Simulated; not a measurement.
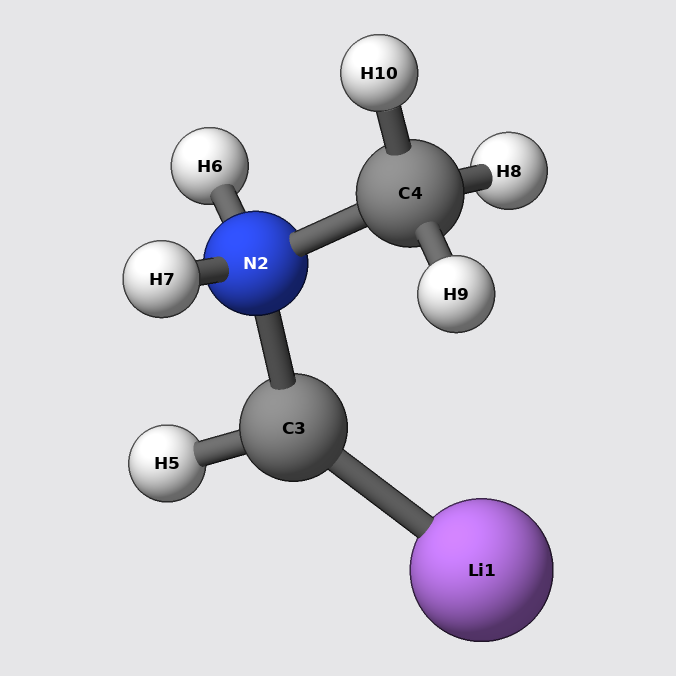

The questions are on Mulliken charges. Computed geometry: PBE0-D4/def2-TZVP optimisation. No frequency run is at hand to confirm it as a minimum. Method: RKS PBE0-D4/def2-TZVP.

> Which atom carries the highest charge (most positive or least negative)?

Li1 (0.52 e).

> And the lowest?

C3 (−1.10 e).

Give the Mulliken charges atom by atom.

```json
{"atom": "Li1", "value (e)": "0.52"}
{"atom": "N2", "value (e)": "−0.10"}
{"atom": "C3", "value (e)": "−1.10"}
{"atom": "C4", "value (e)": "−0.27"}
{"atom": "H5", "value (e)": "0.07"}
{"atom": "H6", "value (e)": "0.24"}
{"atom": "H7", "value (e)": "0.24"}
{"atom": "H8", "value (e)": "0.13"}
{"atom": "H9", "value (e)": "0.13"}
{"atom": "H10", "value (e)": "0.12"}
```

Mulliken values depend strongly on the basis set and can even reverse the polarity of a bond.

Run time: the PBE0-D4/def2-TZVP run behind this (10 atoms in its input) took 25 s of wall time on 2 threads of Arm Neoverse V1. The host was shared with other jobs. The program was a development build.
